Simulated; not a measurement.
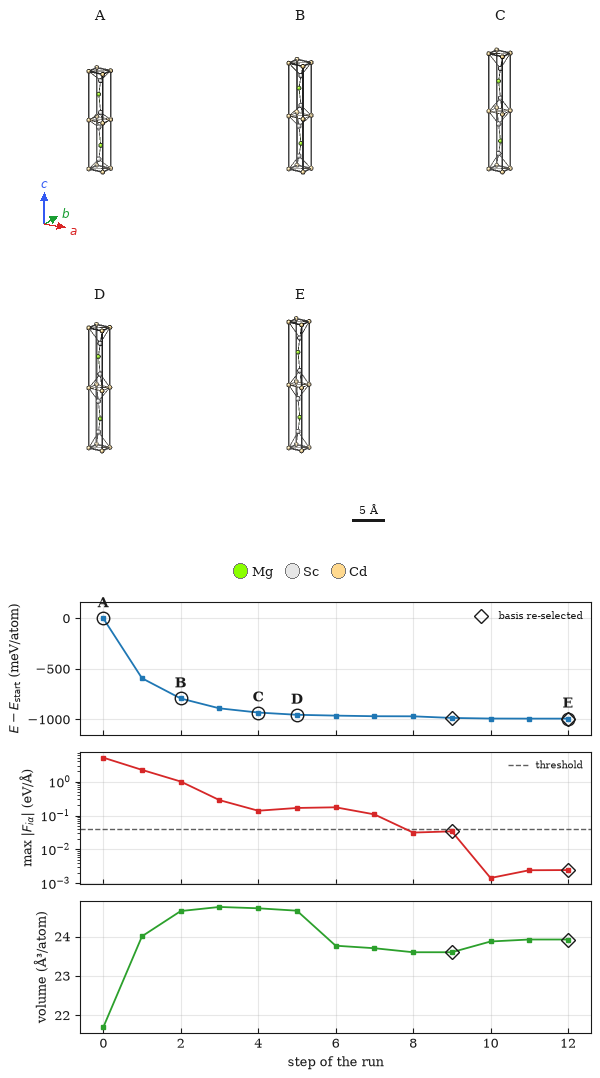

Frames of a relaxation of crystalline MgSc$_{2}$Cd (built on the MAX phase (211) type) (coarse preliminary run), marked on the history of the run. A ball-and-stick model of the cell of the calculation, seen slightly off an axis.

Case: MAX phase (211) type (P6_3/mmc, No. 194).

These are results of DFT PBE, scalar-relativistic, plane waves, PAW, not measurements.

Input file:
```yaml
crystal:
  lattice:
    - [3.5510370676, 0.0, 0.0]
    - [-1.7755185338, 3.0752883103, 0.0]
    - [0.0, 0.0, 15.8927533096]
  atoms:
    - { symbol: Mg, position: [0.3333333333, 0.6666666667, 0.75] }
    - { symbol: Mg, position: [0.6666666667, 0.3333333333, 0.25] }
    - { symbol: Sc, position: [0.3333333333, 0.6666666667, 0.414] }
    - { symbol: Sc, position: [0.6666666667, 0.3333333333, 0.914] }
    - { symbol: Sc, position: [0.6666666667, 0.3333333333, 0.586] }
    - { symbol: Sc, position: [0.3333333333, 0.6666666667, 0.086] }
    - { symbol: Cd, position: [0.0, 0.0, 0.5] }
    - { symbol: Cd, position: [0.0, 0.0, 0.0] }
basis:
  ecutwfc: 420
kpoints:
  mp_grid: { grid: [6, 6, 1] }
hamiltonian:
  xc: pbe
scf:
  occupations: { method: gaussian, width: 0.1 }
  lower_state_search: "off"
output:
  forces: true
  stress: true
  eigenvalues: true
relax:
  adjacent_minimum: "off"
  f_tol: 0.04
  max_steps: 70
  cell: { stress_tol: 0.4 }
```

Launched with:
```bash
dft run input.yaml --threads 1 --pin off --max-ram 2560MiB --backend cpu --events-out ev --progress --plain --runs-dir out
```

**What happens along the run?**

After 10 accepted moves (12 points after the start) the energy has fallen by 992 meV per atom. The largest force component goes from 5.1 to 0.0024 eV/Å. Pressure: 26.01 GPa at the start and 0.07 GPa at the end. The SCF was repeated twice at an unchanged geometry on a basis and grid sized afresh for the cell, which shifted the energy by 16.1 meV per atom at most. The largest moves relative to the cell, 0.70 Å, are those of Sc3, Sc4, Sc5 and Sc6. Sc4 goes along −c. Mg and Cd stay in place. The drawn cell changes as follows: a = b 3.551 → 3.285 Å (−7.5 %), c 15.893 → 20.484 Å (+28.9 %); the volume changes by +10.3 %. Among the contacts that change: Sc3–Cd7 2.464 → 3.106 Å, Sc3–Sc3 3.551 → 3.285 Å, Mg1–Mg1 3.551 → 3.285 Å, Cd7–Cd7 3.551 → 3.285 Å. Bond angles that change, for instance: Sc4–Mg1–Sc5 103.6° → 109.1°, Sc4–Mg1–Sc4 64.7° → 60.3°, Sc4–Mg1–Sc5 144.0° → 146.3°. The space group stays P6_3/mmc (No. 194). The run took 80 s on 1 thread of Arm Neoverse V1 (shared host), peak memory 0.47 GiB. From step 0 to 2: Sc atoms move most (0.40 Å), volume +13.6 %, energy −793 meV per atom. From step 2 to 4: Sc atoms move most (0.23 Å), volume +0.3 %, energy −139 meV per atom. From step 4 to 5: volume −0.2 %, energy −22.1 meV per atom. From step 5 to 12: Sc atoms move most (0.03 Å), volume −3.0 %, energy −38.0 meV per atom.

| step | E − E(0), meV/atom | largest force component, eV/Å | pressure, GPa | volume, Å³/atom | note |
| --- | --- | --- | --- | --- | --- |
| 0 | 0.00 | 5.1399 | 26.01 | 21.695 |  |
| 1 | -592.41 | 2.2337 | 8.38 | 24.006 |  |
| 2 | -792.55 | 1.0101 | 2.88 | 24.647 |  |
| 3 | -889.98 | 0.2851 | 0.54 | 24.751 |  |
| 4 | -931.52 | 0.1386 | -0.62 | 24.717 |  |
| 5 | -953.66 | 0.1672 | -1.57 | 24.656 |  |
| 6 | -961.82 | 0.1750 | -1.32 | 23.767 |  |
| 7 | -967.95 | 0.1080 | -0.28 | 23.703 |  |
| 8 | -968.75 | 0.0313 | -0.06 | 23.601 |  |
| 9 | -984.88 | 0.0340 | 1.02 | 23.601 | same geometry, new basis |
| 10 | -990.72 | 0.0014 | 0.27 | 23.874 |  |
| 11 | -991.62 | 0.0024 | 0.08 | 23.924 |  |
| 12 | -991.68 | 0.0024 | 0.07 | 23.924 | same geometry, new basis |
